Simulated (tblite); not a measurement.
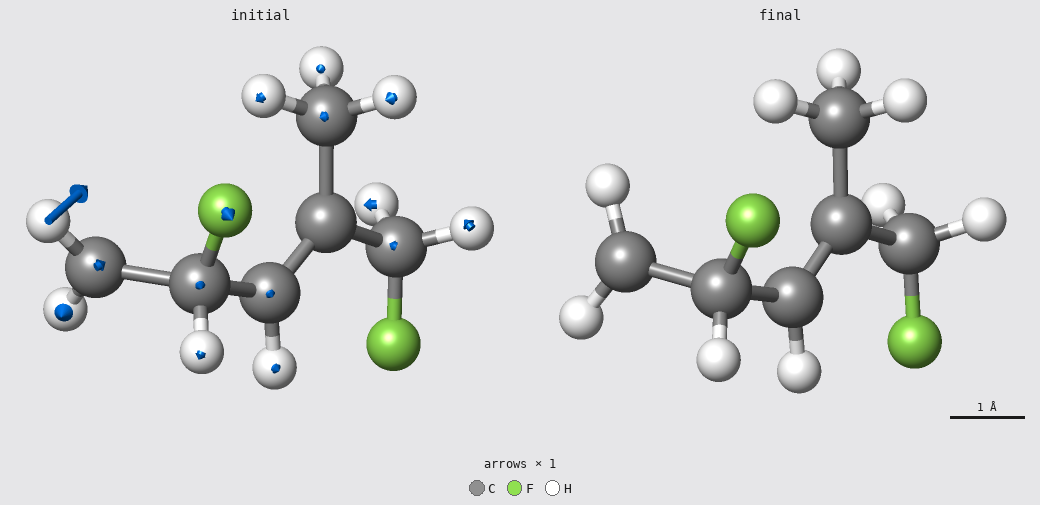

The structure of C₆H₉F₂ (multiplicity 2) before (left) and after (right) a relaxation, at one scale. The blue arrows give the displacements, at their true length.

The picture is a ball-and-stick view, seen from a free direction.

Theory: GFN2-xTB geometry optimisation, gas phase in tblite. 

Question: Describe what moved and what it gained.

Answer: After 75 geometry steps the energy has fallen by 3.51 kcal/mol. An H atom moves most after the best rigid fit: 1.07 Å. By element the largest moves are H 1.07 Å, F 0.23 Å, C 0.16 Å. Among the contacts that change: C–C 1.502 → 1.470 Å, C–F 1.353 → 1.385 Å, C–C 1.355 → 1.330 Å, C–C 1.495 → 1.515 Å. Among the angles between lasting bonds that change: C–C–C 111.7° → 106.2°, C–C–H 108.4° → 112.4°, H–C–H 106.1° → 109.1°. Among other motions, groups turn about C–C by about 45°. The run took 0.46 s on 1 thread of Arm Neoverse V1 (shared host).
